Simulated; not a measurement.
# Simulated STM of Ag(531), part 3 of 3

Aim: Tersoff-Hamann images and vacuum spectra of Ag(531).

Plane-wave DFT, PBE, built-in PAW (the session's first sound run).

So far, work function, upper face (eV): step 2 (relaxing the slab) 4.07; step 3 (band densities for the images) 3.98.

**5. The same run with other settings**

Level of this step: plane-wave DFT, PBE, built-in PAW; Tersoff-Hamann images.

Another changed input: it repeats the earlier run that gave the images with scf.eigensolver.kind to davidson and basis.precision to f64; its output block differs too.

Input file input.yaml:

```yaml
crystal:
  lattice:
    - [5.00920652, 0.0, 0.0]
    - [-0.83486775, 4.93914424, 0.0]
    - [0.0, 0.0, 23.9133618037]
  atoms:
    - { symbol: Ag, position: [0.77142857, 0.62857143, 0.3554498138] }
    - { symbol: Ag, position: [0.02857143, 0.17142857, 0.384359851] }
    - { symbol: Ag, position: [0.28571429, 0.71428571, 0.4132698883] }
    - { symbol: Ag, position: [0.5423190131, 0.2538589051, 0.4407569911] }
    - { symbol: Ag, position: [0.8017989441, 0.7956444735, 0.4715342364] }
    - { symbol: Ag, position: [0.0633972339, 0.3354798963, 0.5019035451] }
    - { symbol: Ag, position: [0.3252529159, 0.8772793993, 0.530821828] }
    - { symbol: Ag, position: [0.5872708196, 0.4234804562, 0.5616873998] }
    - { symbol: Ag, position: [0.8407608615, 0.9595685863, 0.5919977322] }
    - { symbol: Ag, position: [0.0986130593, 0.5022525097, 0.619559785] }
    - { symbol: Ag, position: [0.3558333366, 0.0451472403, 0.6438644851] }
kpoints:
  mp_grid: { grid: [12, 12, 1] }
hamiltonian:
  xc: pbe
scf:
  occupations: { method: fermi_dirac, width: 0.05 }
  convergence: { dr2_threshold: 1.0e-09 }
  n_extra_bands: 23
  eigensolver: { kind: davidson }
efield:
  axis: 3
  dipole_correction: true
  ramp_position: 0.97
  ramp_width: 0.06
output:
  band_densities: [{ e_range: [-1.0, 0] }, { e_range: [0, 1.0] }]
  write_potential: true
  write_density: true
  volumetric_format: npy
basis:
  precision: f64
```

On the command line:

```
dft run input.yaml --threads 4 --pin off --max-ram 6144MiB --backend cpu --events-out ev --progress --plain --runs-dir out
```

Numbers of over 12 decimals in the logs are rounded to 6 here.

What it wrote:

```text
[...]
Crystal: 11 atoms, lattice volume = 591.645 Å³
Basis set: ecut = 420 eV, 11613 PW (Γ)
Bands: 128, of which v1, the nominal top of the filled ones, is band 105 counted from 1 (104 counted from 0)
Symmetry: 1 space group operations
[...]
k-points: 74 of 144 (time reversal used)
[...]
SCF iter   1: F=—  HF=-83493.229548 eV  |F-HF|=—  |Δ(HF+E_count)|=         —  Δρ=9.45e-4  dr2=7.37e-3  ethr=1.77e-3  p=-0.007 e·Å  D=-2.05e-3 V/Å  ΔV_dip=0.05 eV  dr2_dipole=1.56e-5  V_vac-E_F(+/−)=4.03/3.98 eV  ⟨swp⟩=13.5  Hψ=44955  notcnv=0
[...]
SCF iter   9: F=-83493.231892 eV  HF=-83493.231892 eV  |F-HF|=4.22e-10  |Δ(HF+E_count)|=  8.00e-10  Δρ=2.06e-7  dr2=1.77e-10  ethr=4.73e-12 (applied; sched 1.11e-12)  p=-0.005 e·Å  D=-1.52e-3 V/Å  ΔV_dip=0.04 eV  dr2_dipole=2.25e-13  V_vac-E_F(+/−)=3.98/3.95 eV  ⟨swp⟩=3.0  Hψ=17419  notcnv=0
SCF 1 converged in 9 iterations: F = -83493.231892 eV  dr2 = 1.77e-10
[...]
SCF converged after 9 iterations
Free energy (F): -83493.231892 eV
[...]
Internal energy: -83493.206047 eV  (E = F + TS)
E sigma→0 (E₀):  -83493.218970 eV
Entropy (-TS):   -0.025846 eV (-2.350 meV/atom)
Fermi energy:    2.818284 eV
Dipole field:    D = -0.001519 V/Å  (p = -0.004965 e·Å, saw-weighted, corrected)
Work function:   Φ+ = 3.9834 eV   Φ− = 3.9471 eV
[...]
--- Band table (eV; the first three rows and the last of 74) ---
  k-point 0: bands = [... 101 lower, 0.8396, 2.8455, 3.2198, 4.2456, 4.3899, 4.4667, 5.0170, 5.5438, ... 19 higher]
  k-point 1: bands = [... 101 lower, 0.8802, 2.6934, 2.9387, 4.0643, 4.2014, 4.5301, 5.0537, 5.5046, ... 19 higher]
  k-point 2: bands = [... 101 lower, 1.0035, 1.8643, 3.0523, 3.3186, 3.9935, 4.7083, 5.1199, 5.3580, ... 19 higher]
  k-point 73: bands = [... 101 lower, 1.0585, 1.3484, 1.4856, 1.4981, 2.0741, 2.8520, 3.4228, 3.6850, ... 19 higher]
--- Band densities, each state counted as filled ---
  window                                       electrons  max residual (eV)  cut levels
  e_range: [-1, 0]                              2.791667             6.0e-6           0
  e_range: [0, 1]                               3.916667             4.6e-4           0
```

It took 3.1 min on 4 threads of Intel Xeon Platinum 8559C (Emerald Rapids), shared host; peak memory 4.8 GiB; 12 min of CPU time.

Numbers from this step:

| Property | Result |
| --- | --- |
| dipole along the normal | -0.004965 e·Å |

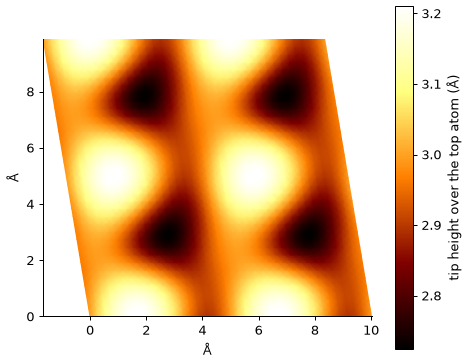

Tip height over the top atom over a1 and a2. Constant current at the density 8.019e-05 e/Å^3, sample bias -1 V. The cell is repeated, with its origin at the lower left corner.

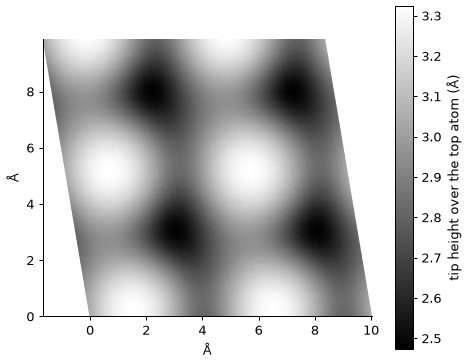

Tip height over the top atom over a1 and a2. Constant current at the density 5.009e-04 e/Å^3, sample bias +1 V. The cell is repeated, with its origin at the lower left corner.

| quantity | this run | earlier run | difference |
| --- | --- | --- | --- |
| work function, upper face (eV) | 3.983 | 3.983 | -5.0e-6 |
| work function, lower face (eV) | 3.947 | 3.947 | -1.1e-6 |
| dipole along the normal (e·Å) | -0.004965 | -0.004966 | 5.3e-7 |
| decay constant at -1 V (Å⁻¹) | 1.195 | 1.195 | 7.1e-6 |
| corrugation at -1 V, setpoint from 3 Å (Å) | 0.4938 | 0.4938 | 7.8e-7 |
| decay constant at +1 V (Å⁻¹) | 0.9862 | 0.9862 | 7.0e-6 |
| corrugation at +1 V, setpoint from 3 Å (Å) | 0.8584 | 0.8584 | 3.1e-6 |

Nothing in the table moves by 0.01 in its unit (for the dipole 0.5 % and 5e-5 e·Å).

**6. Results**

```json
{
  "work function": "3.98 eV",
  "filled states, sample bias -0.3 V, setpoint the mean density at 3 Å": "corrugation 0.60 Å, highest over Ag",
  "filled states, sample bias -0.3 V, setpoint the mean density at 5 Å": "corrugation 0.34 Å, highest over Ag",
  "filled states, sample bias -1 V, setpoint the mean density at 3 Å": "corrugation 0.49 Å, highest over Ag",
  "filled states, sample bias -1 V, setpoint the mean density at 5 Å": "corrugation 0.23 Å, highest over Ag",
  "filled states, sample bias -2 V, setpoint the mean density at 3 Å": "corrugation 0.60 Å, highest over Ag",
  "filled states, sample bias -2 V, setpoint the mean density at 5 Å": "corrugation 0.27 Å, highest over Ag",
  "empty states, sample bias +0.3 V, setpoint the mean density at 3 Å": "corrugation 0.69 Å, highest over Ag",
  "empty states, sample bias +0.3 V, setpoint the mean density at 5 Å": "corrugation 0.24 Å, highest over Ag",
  "empty states, sample bias +1 V, setpoint the mean density at 3 Å": "corrugation 0.86 Å, highest over Ag",
  "empty states, sample bias +1 V, setpoint the mean density at 5 Å": "corrugation 0.36 Å, highest over Ag",
  "empty states, sample bias +2 V, setpoint the mean density at 3 Å": "corrugation 0.81 Å, highest over Ag",
  "empty states, sample bias +2 V, setpoint the mean density at 5 Å": "corrugation 0.37 Å, highest over Ag"
}
```

**Reading.** The bright spots lie over Ag in the filled states and over Ag in the empty states, with corrugations from 0.23 to 0.86 Å. Between 3 and 5 Å the density falls as exp(−2κz) with κ from 0.97 to 1.21 Å⁻¹, so the current drops by a factor of 7.0 to 11 per ångström. On this stepped face the corrugation is mostly the profile of the step. The Tersoff-Hamann model takes an s-wave tip and leaves out forces between tip and sample. The in-plane cell was held at the value typed in, not relaxed. Spin-orbit coupling is left out, which matters for the bands of elements this heavy.

[Logs are printed without paths, hosts, clocks, repeated set-up lines and the standing remarks that a program may print on its own settings, such as how far it seeks lower states.]

[Hosts, paths, dates, database ids (printed as entryN), source tags and the programs' standing remarks are cut or masked in the printed files.]
